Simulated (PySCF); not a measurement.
# C$_{5}$H$_{13}$OPSi: what the fields show

The calculation's input:

```
{"job": {"kind": "nmr", "xc": "PBE0", "basis": "pcSseg-1"}, "charge": 0, "multiplicity": 1}
C     -2.618916     1.139311    -0.378229
C     -2.245515    -0.041269     0.083642
C     -1.399551    -1.003745    -0.666775
P      0.393144    -0.951801    -0.195791
C      0.403827    -1.108207     1.630158
O      1.165038    -2.002581    -0.871917
C      0.940733     0.740372    -0.588653
Si     2.722923     1.015690     0.008713
H     -2.345214     1.474747    -1.365788
H     -3.215823     1.818088     0.207073
H     -2.541636    -0.351129     1.077494
H     -1.422552    -0.810967    -1.743318
H     -1.711330    -2.038408    -0.497965
H     -0.087275    -2.046125     1.887024
H     -0.101939    -0.278690     2.114878
H      1.439917    -1.158729     1.958722
H      0.243800     1.459373    -0.163197
H      0.894471     0.815142    -1.676180
H      3.578244    -0.110558    -0.343617
H      2.704813     1.209096     1.463687
H      3.193919     2.247332    -0.631028
```

Launched as:

```sh
OMP_NUM_THREADS=1 python probes_run.py task.json out
```

Geometry: GFN2-xTB.

Level of theory: PySCF, PBE0/pcSseg-1, SCF density, gas phase, non-relativistic.

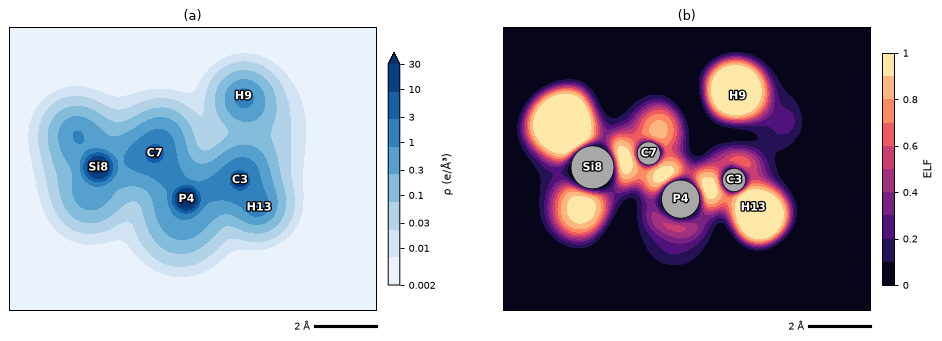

Figure 1. (a) total electron density; (b) electron localisation function on the plane of atoms P4, C3 and H13. Grey discs cover the atomic cores in the ELF map.

Q: What do the fields say about this system?

A: Atoms in the plane: C, P, Si and H. C–P (1.82 Å): the density is about 1.2 e/Å³ at the midpoint; the ELF peaks at about 0.95 between the atoms; a shared electron pair. C–Si (1.90 Å): ρ at the midpoint is about 0.89 e/Å³; the ELF peaks at about 0.95 between the atoms: a shared electron pair. C–H (1.09 Å): ρ at the midpoint is about 2 e/Å³; the ELF climbs to about 1 towards the hydrogen, as it does in any bond to H: a covalent bond by its length.

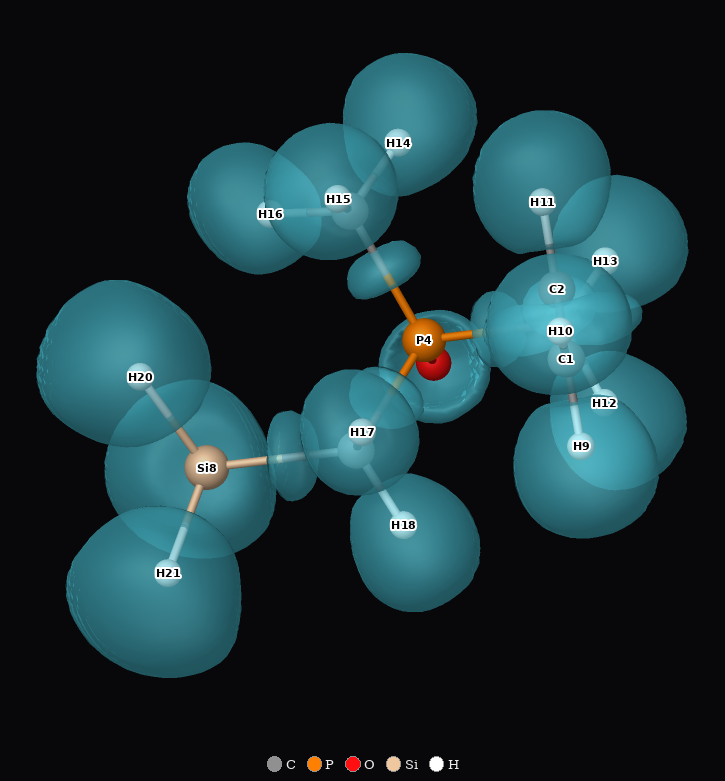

Figure 2. Isosurface of the electron localisation function at 0.85 (cyan), seen at a tilt. Core shells and regions of very low density are left out.

Q: What do the ELF domains correspond to?

A: At this value the surface marks out two regions between bonded C–C atoms (shared pairs), three regions between bonded C–P atoms (shared pairs), one region between bonded C–Si atoms (shared pairs), 13 regions around hydrogen nuclei and one lobe on O, pointing away from the bonds (lone pairs, which may merge into one lobe). Along the contacts the grid gives the following. C–C (1.32 Å): the ELF peaks at about 0.90 between the atoms: a short, multiple covalent bond. P–O (1.47 Å): the ELF peaks at about 0.80 between the atoms: a polar covalent bond.

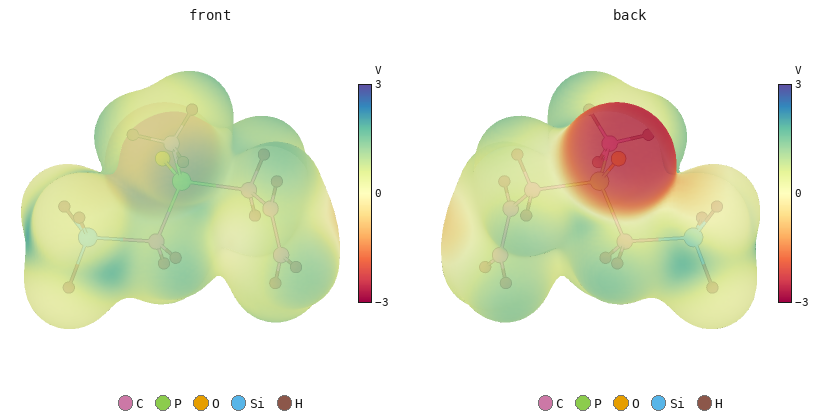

Figure 3. The electrostatic potential painted on the density surface at 0.004 e/bohr³, seen from the front and from behind; the colour scale runs from red (negative) to blue (positive).

Q: Describe the electrostatic potential map.

A: The most negative region (about −2.6 V) lies over O6, the most positive (about +1.8 V) over Si8. O6 is a likely acceptor of a hydrogen bond.

Q: What dipole moment does the calculation give?

A: Its dipole moment is 3.80 D.

The PBE0/pcSseg-1 NMR shielding run behind this (21 atoms in its input) took 50 s (wall time) on one thread of Arm Neoverse V1, with a peak memory of 0.97 GiB. The host was shared with other jobs.
